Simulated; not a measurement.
BSiNH$_{6}$Cl$_{2}$: several calculations on one system

Part 1: Relaxation

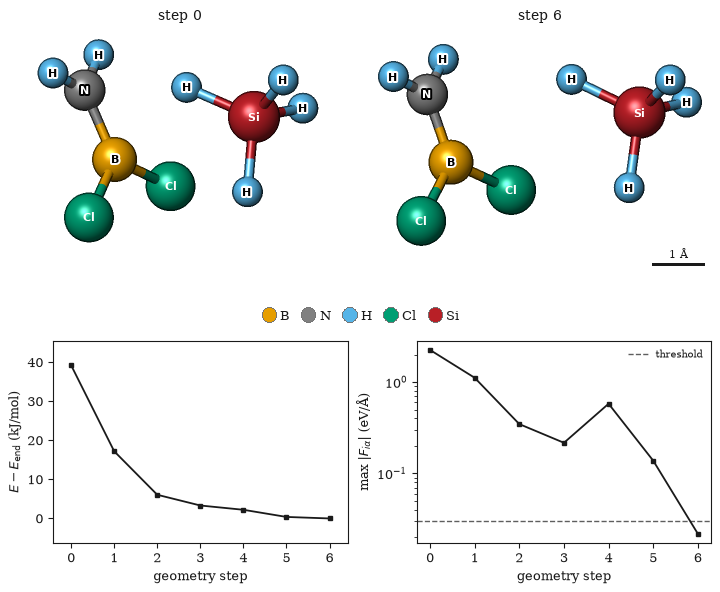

First and last geometry of a relaxation of BSiNH$_{6}$Cl$_{2}$, with the history of the run. Style: ball-and-stick. Shown at a tilt.

The run was meant to prepare an end point of a later path (reaction) calculation, from a guessed geometry; whether the relaxed structure still is that end point isn't judged here.

These are results of RKS PBE/6-31G* in the program, not measurements. Settings: no spin polarisation; force threshold 0.03 eV/Å; at most 50 steps.

What do the curves and the structures tell?

Answer. It converged. A Cl atom moves most after the best rigid fit: 0.59 Å. Largest moves by element: Cl 0.59 Å, H 0.58 Å, Si 0.55 Å, B 0.50 Å, N 0.38 Å. Among the contacts that change: B–N 1.471 → 1.397 Å, H–Si 1.473 → 1.499 Å, H–Si 1.505 → 1.499 Å, B–Cl 1.775 → 1.780 Å. Over 6 geometry steps the energy falls by 39.2 kJ/mol. Largest force component: 2.3 eV/Å at the start, 0.022 eV/Å at the end.

Limits of the set-up: the start holds two separate molecules, 2.3 Å apart at their closest, whose relative position is a soft coordinate and is computed without a dispersion correction.

Part 2: Relaxation

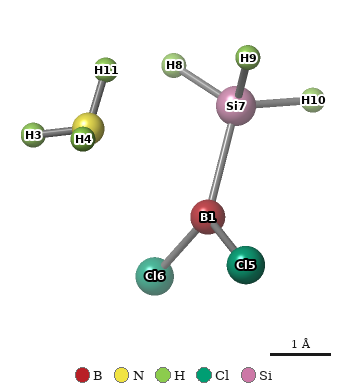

Starting structure of BSiNH6Cl2. Style: ball-and-stick. Shown at a tilt.

The run was meant to prepare an end point of a later path (reaction) calculation, from a guessed geometry; whether the relaxed structure still is that end point isn't judged here.

Method: RKS PBE/6-31G*.

Input file:
```yaml
crystal:
  periodic: [false, false, false]
  atoms:
    - { symbol: B, position_ang: [0.015379, 0.57263, -0.433874] }
    - { symbol: "N", position_ang: [-0.321754, -0.042132, 2.21179] }
    - { symbol: H, position_ang: [-1.101985, -0.66975, 2.430404] }
    - { symbol: H, position_ang: [0.531435, -0.432677, 2.624588] }
    - { symbol: Cl, position_ang: [1.733645, 0.163226, -0.639924] }
    - { symbol: Cl, position_ang: [-1.180244, -0.491844, -1.207036] }
    - { symbol: Si, position_ang: [-0.526122, 2.272913, 0.406898] }
    - { symbol: H, position_ang: [-1.888666, 2.184715, 1.036577] }
    - { symbol: H, position_ang: [0.449625, 2.710438, 1.464119] }
    - { symbol: H, position_ang: [-0.594678, 3.399955, -0.593472] }
    - { symbol: H, position_ang: [-0.510436, 0.869026, 2.676828] }
basis:
  gaussian: { orbitals: "6-31G*" }
hamiltonian:
  xc: pbe
relax:
  f_tol: 0.03
  max_steps: 50
```

Command:
```bash
dft run input.yaml --threads 2 --pin off --max-ram 3072MiB --backend cpu --events-out ev --progress --plain --runs-dir out
```

Q: What does the optimiser find from here?

A: The atom that moves furthest after the best rigid fit is H4 (1.13 Å). Largest moves by element: H 1.13 Å, B 0.82 Å, Cl 0.66 Å, N 0.39 Å, Si 0.24 Å. Some distances before and after: B1–N2 2.737 → 1.642 Å, B1–Cl5 1.778 → 1.861 Å, B1–Si7 1.973 → 2.047 Å, Si7–H10 1.509 → 1.499 Å. New bonds form, among them: B1–N2 (2.74 → 1.64 Å). Among the angles between lasting bonds that change: Cl5–B1–Si7 120.9° → 112.6°, Cl5–B1–Cl6 117.5° → 113.7°, H8–Si7–H9 108.1° → 105.8°. After 12 accepted moves (13 points after the start) the energy has fallen by 95.5 kJ/mol. The largest force component goes from 0.71 to 0.0058 eV/Å. The line search rejected the trial step at point 10 of the run, counted from 0. The forces were under the threshold at step 11 (counted from 0), but the run went on from there.

The structure at the end:

```xyz
11

B    -0.0494    0.5064    0.3842
N    -0.1720   -0.1699    1.8756
H    -1.1489   -0.1708    2.2047
H     0.1527   -1.1504    1.8369
Cl    1.7624    0.3429   -0.0104
Cl   -1.1429   -0.5738   -0.6652
Si   -0.6726    2.4554    0.4303
H    -2.1071    2.5829    0.8853
H     0.1397    3.2866    1.3949
H    -0.5668    3.0955   -0.9211
H     0.4113    0.3317    2.5617
```

After the run, drawn alike:

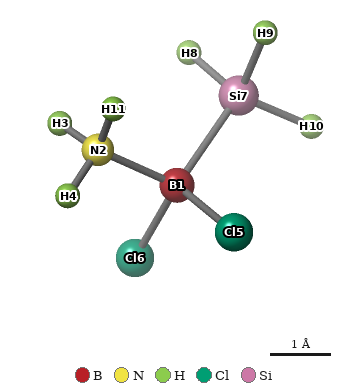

Limits of the set-up: the start holds two separate molecules, 2.4 Å apart at their closest, whose relative position is a soft coordinate and is computed without a dispersion correction.

Part 3: Path

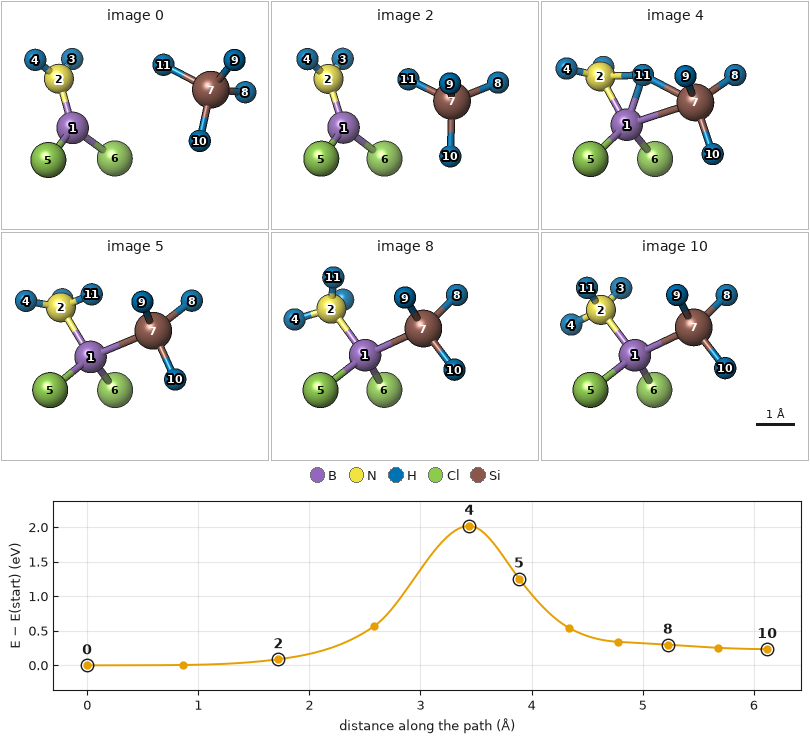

A nudged-elastic-band calculation for BSiNH6Cl2, made up at the start of BNH2Cl2 and SiH$_{4}$. Images are numbered from 0 (start) to 10 (end). The picture is a ball-and-stick view, seen at a tilt.

All numbers below come from an electronic-structure code, RKS PBE/6-31G*. Run with 9 movable images; climbing image; force threshold 0.05 eV/Å; iteration limit 60; starting path through a guess of the saddle point.

**Read off the barrier and say what moves.**

Breaking: Si7–H11 (1.50 → 1.84 at the top → 3.20 Å). Forming: B1–Si7 (4.21 → 2.30 at the top → 2.05 Å), N2–H11 (3.21 → 1.39 at the top → 1.03 Å). The highest point, image 4, lies 2.02 eV above the start and 1.79 eV above the end; the end is at +0.24 eV relative to the start. The band converged in 34 iterations. The largest component of the band force went from 21 to 0.048 eV/Å. The climbing image converged on the top of the path. Its vibrational analysis gives one imaginary mode (1257i cm⁻¹), as a transition state must have.

Limits of the set-up: the start holds two separate molecules, 3.2 Å apart at their closest, whose relative position is a soft coordinate and is computed without a dispersion correction.

The run took 5.6 min on 2 threads of Intel(R) Xeon(R) 6975P-C (Granite Rapids) (shared host), peak memory 0.16 GiB.
